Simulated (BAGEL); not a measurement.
**A workflow on SiCNClF2 (SMILES N#C[Si](F)(F)Cl)**

We compute the energy (HF/cc-pVDZ), then the energy (NEVPT2(2,2)/cc-pVDZ), then a single-point energy (CASPT2(2,2)/cc-pVDZ) of SiCNClF2. 

Program for the calculation: BAGEL 1.2.2.

**1. The molecule**

SiCNClF2 has 6 atoms, charge 0, and is taken as a singlet. As SMILES, `N#C[Si](F)(F)Cl`. The Si3–F4 distance was set to 3.604 Å, away from the relaxed value. At this shape a bond of the SMILES string is far longer than usual.

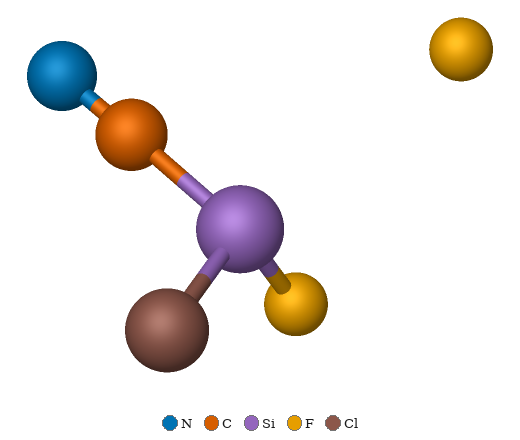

The structure, seen from a chosen angle (nitrogen blue, carbon orange, silicon purple, fluorine amber, chlorine brown).

**2. The energy at HF/cc-pVDZ (density fitting with svp-jkfit) (run 1)**

The input, job.json:

```json
{ "bagel": [

{
  "title": "molecule",
  "basis": "cc-pvdz.json",
  "df_basis": "svp-jkfit",
  "angstrom": true,
  "geometry": [
    { "atom": "N", "xyz": [       3.346939,       0.333889,       1.386018 ] },
    { "atom": "C", "xyz": [       2.451639,       0.816789,       0.848618 ] },
    { "atom": "Si", "xyz": [       1.027139,       1.602789,       0.018318 ] },
    { "atom": "F", "xyz": [      -1.487900,      -0.920300,      -0.527700 ] },
    { "atom": "F", "xyz": [       1.509139,       2.145289,      -1.370382 ] },
    { "atom": "Cl", "xyz": [       0.302639,       3.087989,       1.142018 ] }
  ]
},

{
  "title": "hf"
},

{
  "title": "print",
  "file": "orbitals.molden",
  "orbitals": true
}

]}
```

The basis set cc-pVDZ is read from a file made from the Basis Set Exchange's data (not shown).

Launch:

```console
$ BAGEL_NUM_THREADS=1 BAGEL job.json > job.out
```

The program printed:

```text
* using 1 threads per process

  ===============================================================
  ===============================================================

  *** Geometry ***

  { "atom" : "N", "xyz" : [      6.324798,      0.630959,      2.619194 ] },
  { "atom" : "C", "xyz" : [      4.632926,      1.543508,      1.603656 ] },
  { "atom" : "Si", "xyz" : [      1.941011,      3.028832,      0.034616 ] },
  { "atom" : "F", "xyz" : [     -2.811724,     -1.739115,     -0.997208 ] },
  { "atom" : "F", "xyz" : [      2.851859,      4.054009,     -2.589647 ] },
  { "atom" : "Cl", "xyz" : [      0.571905,      5.835453,      2.158101 ] },

  Number of auxiliary basis functions:      562

  Since a DF basis is specified, we compute 2- and 3-index integrals:
    o Being stored without compression. Storage requirement is 0.038 GB

  Number of basis functions:       92
  Number of electrons      :       62

    * METHOD: MOLECULE                             0.45

  *** RHF ***

  === Nuclear Repulsion ===
   303.9836192135

      * DIIS with orbital gradients will be used.

  === RHF iteration (cc-pvdz.json) ===
      0      -1039.05723405          0.01857258           0.15
      1      -1037.95040283          0.03200016           0.15
      2      -1039.39417217          0.00614716           0.15
[... 26 lines of this table left out ...]
     29      -1039.48882572          0.00000001           0.13
    * SCF iteration converged.

    * Permanent dipole moment:
           (   -1.726925,    -2.702212,    -0.660288) a.u.

    * METHOD: HF                                   4.41

    * METHOD: PRINT                                0.02

  ===============================================================
```

Wall time 5.4 s (1 thread of Intel Xeon Platinum 8259CL at 2.50GHz (Skylake/Cascade Lake), shared host); peak memory 0.16 GiB.

**3. A single-point energy at NEVPT2(2,2)/cc-pVDZ (density fitting with svp-jkfit) (run 2)**

The input, job.json:

```json
{ "bagel" : [

{
  "title" : "molecule",
  "basis" : "cc-pvdz.json",
  "df_basis" : "svp-jkfit",
  "angstrom" : true,
  "geometry" : [
    { "atom" : "N", "xyz" : [       3.346939,       0.333889,       1.386018 ] },
    { "atom" : "C", "xyz" : [       2.451639,       0.816789,       0.848618 ] },
    { "atom" : "Si", "xyz" : [       1.027139,       1.602789,       0.018318 ] },
    { "atom" : "F", "xyz" : [      -1.487900,      -0.920300,      -0.527700 ] },
    { "atom" : "F", "xyz" : [       1.509139,       2.145289,      -1.370382 ] },
    { "atom" : "Cl", "xyz" : [       0.302639,       3.087989,       1.142018 ] }
  ]
},

{
  "title" : "hf"
},

{
  "title" : "nevpt2",
  "nstate" : 1,
  "nact" : 2,
  "nclosed" : 30,
  "active" : [31, 32],
  "maxiter" : 200,
  "natocc" : true,
  "ncore" : 14
},

{
  "title" : "print",
  "file" : "orbitals.molden",
  "orbitals" : true
}

]}
```

The basis set cc-pVDZ is read from a file made from the Basis Set Exchange's data (not shown).

Launch:

```console
$ BAGEL_NUM_THREADS=1 BAGEL job.json > job.out
```

The program printed:

```text
* using 1 threads per process

  ===============================================================
  ===============================================================

  *** Geometry ***

[... 30 lines left out ...]
    * SCF iteration converged.
[... 1 line left out ...]
    * Permanent dipole moment:
[... 28 lines left out ...]
    * Second-order optimization converged. *
[... 9 lines left out ...]
     * ci vector, state   0, <S^2> = 0.0000
       2.     0.7750902899
       .2    -0.6318504906

  === DF-NEVPT2 calculation ===

    * 3-index integral transformation done
    * assembly done

      NEVPT2 correlation energy:   -0.8088302447      0.33

          (+0)     -0.7194388069
          (+0)'    -0.0112406649
          (+1)     -0.0234068132
          (+1)'    -0.0000000000
          (+2)     -0.0000649221
          (-1)     -0.0545668359
          (-1)'     0.0000000000
          (-2)     -0.0001122019

      NEVPT2 total energy:       -1040.4440357232

    * METHOD: NEVPT2                              11.75

    * METHOD: PRINT                                0.02

  ===============================================================
```

Run time: 17 s. Hardware: 1 thread of Intel Xeon Platinum 8259CL at 2.50GHz (Skylake/Cascade Lake), shared host; peak memory 0.17 GiB.

**4. The energy at CASPT2(2,2)/cc-pVDZ (density fitting with svp-jkfit) (run 3)**

The input, calc.json:

```json
{ "bagel": [

{
  "title": "molecule",
  "basis": "cc-pvdz.json",
  "df_basis": "svp-jkfit",
  "angstrom": true,
  "geometry": [
    { "atom": "N", "xyz": [    3.346939,    0.333889,    1.386018 ] },
    { "atom": "C", "xyz": [    2.451639,    0.816789,    0.848618 ] },
    { "atom": "Si", "xyz": [    1.027139,    1.602789,    0.018318 ] },
    { "atom": "F", "xyz": [   -1.487900,   -0.920300,   -0.527700 ] },
    { "atom": "F", "xyz": [    1.509139,    2.145289,   -1.370382 ] },
    { "atom": "Cl", "xyz": [    0.302639,    3.087989,    1.142018 ] }
  ]
},
{
  "title": "hf"
},
{
  "title": "casscf",
  "nstate": 1,
  "nact": 2,
  "nclosed": 30,
  "active": [31, 32],
  "maxiter": 200,
  "natocc": true
},
{
  "title": "print",
  "file": "orbitals.molden",
  "orbitals": true
},
{
  "title": "smith",
  "method": "caspt2",
  "ms": true,
  "xms": true,
  "sssr": true,
  "shift": 0.2,
  "shift_imag": true,
  "ncore": 14
}

]}
```

The basis set cc-pVDZ is read from a file made from the Basis Set Exchange's data (not shown).

Launch:

```console
$ BAGEL_NUM_THREADS=1 BAGEL calc.json > calc.out
```

The program printed:

```text
* using 1 threads per process

  ===============================================================
  ===============================================================

  *** Geometry ***

[... 32 lines left out ...]
    * Permanent dipole moment:
[... 37 lines left out ...]
     * ci vector, state   0, <S^2> = 0.0000
[... 21 lines left out ...]
       #      aibj      arbs      arbi      airj      risj      airs      arst      rist         Etot      error   time
[... 7 lines left out ...]
      ------------------------------------------------------------------------------------------------------------------

    * CASPT2 energy : state  0    -1040.4527851497
        w/o shift correction      -1040.4486410859
        reference weight              0.7977386987

    * METHOD: SMITH                                1.31

  ===============================================================
```

Run time: 19 s. Hardware: 1 thread of Intel Xeon Platinum 8259CL at 2.50GHz (Skylake/Cascade Lake), shared host; peak memory 0.27 GiB.

**5. Results**

```
                                quantity           value
         run 1, HF/cc-pVDZ: total energy  -1039.48883 Eh
        run 1, HF/cc-pVDZ: dipole moment          8.32 D
          run 1, HF/cc-pVDZ: HOMO energy        -9.72 eV
          run 1, HF/cc-pVDZ: LUMO energy        -3.52 eV
        run 1, HF/cc-pVDZ: HOMO–LUMO gap         6.20 eV
run 2, NEVPT2(2,2)/cc-pVDZ: total energy  -1040.44404 Eh
run 3, CASPT2(2,2)/cc-pVDZ: total energy  -1040.45279 Eh
```

**Reading.** One bond (run 1, HF/cc-pVDZ) is far stretched, which a spin-restricted single reference describes badly; a broken-symmetry solution may lie lower.
